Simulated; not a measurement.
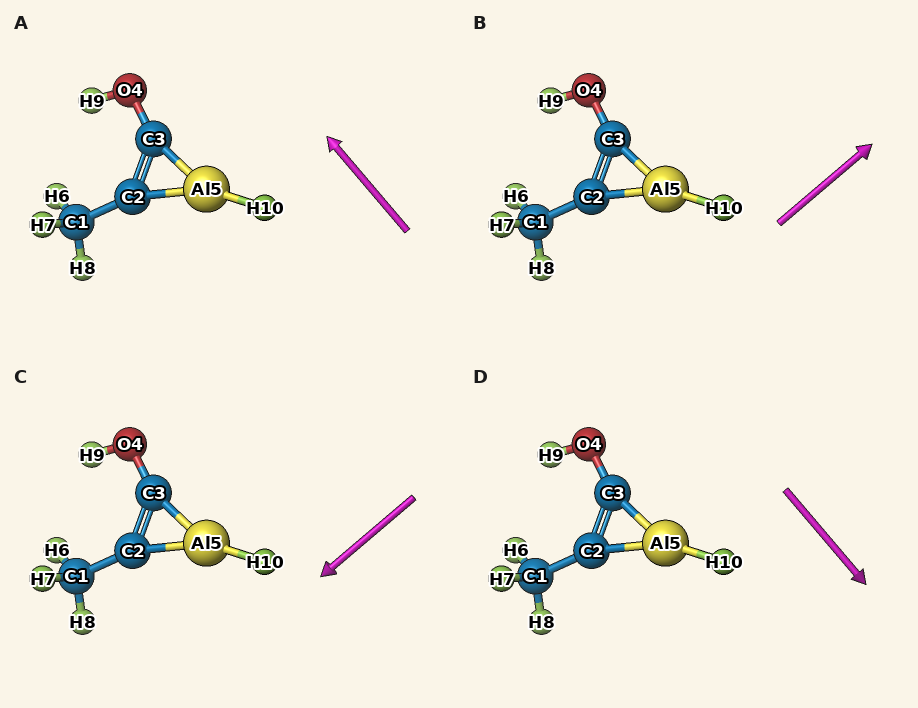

The same molecule four times, each with an arrow. The computed structure is the end point of a PBE-D4/def2-SVP optimisation. No frequency run is at hand to confirm it as a minimum. Method: RKS PBE-D4/def2-SVP.

Which arrow points along the dipole moment, from the negative to the positive end?

C. The dipole moment is 1.39 D; it points from the side of H10 to the side of H8 (the outermost atoms at the two ends).

Timing: the run behind this (10 atoms in its input) needed 20 s of wall time on 2 threads of Arm Neoverse V1. The host was shared with other jobs. The program was a development build.
